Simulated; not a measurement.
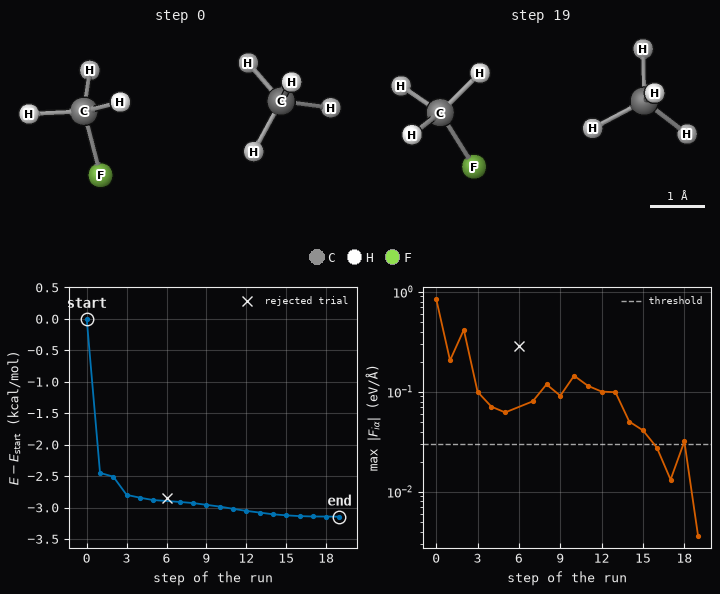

First and last geometry of a relaxation of C₂H₇F (coarse preliminary run), with the history of the run. The picture is a ball-and-stick view, seen at a tilt.

These are results of RKS PBE-D4/def2-SVP, not measurements. Set-up: force threshold 0.03 eV/Å; at most 250 steps.

> Did the run converge, and what did it change?

It converged. The energy falls by 3.14 kcal/mol in 18 accepted moves (19 points after the start). The largest force component goes from 0.85 to 0.0036 eV/Å. The line search rejected the trial step at point 6 of the run, counted from 0. The largest move after the best rigid fit is that of an H atom, 0.96 Å. Largest moves by element: H 0.96 Å, F 0.35 Å, C 0.09 Å. Among the contacts that change: C–H 1.081 → 1.106 Å, C–F 1.364 → 1.382 Å. The run took 6 s on 4 threads of Intel Xeon 6975P-C, on a shared host.

```tsv
step	E − E(0), kcal/mol	largest force component, eV/Å	note
0	0.00	0.8461	
1	-2.45	0.2065	
2	-2.51	0.4179	
3	-2.80	0.1000	
4	-2.84	0.0711	
5	-2.88	0.0622	
6	-2.85	0.2866	rejected
7	-2.91	0.0804	
8	-2.93	0.1188	
9	-2.96	0.0915	
10	-2.98	0.1450	
11	-3.02	0.1150	
12	-3.05	0.1006	
13	-3.08	0.0992	
14	-3.11	0.0505	
15	-3.12	0.0411	
16	-3.14	0.0278	
17	-3.14	0.0132	
18	-3.14	0.0319	
19	-3.14	0.0036
```

Limits of the set-up: the start holds two separate molecules, 2.9 Å apart at their closest, whose relative position is a soft coordinate.
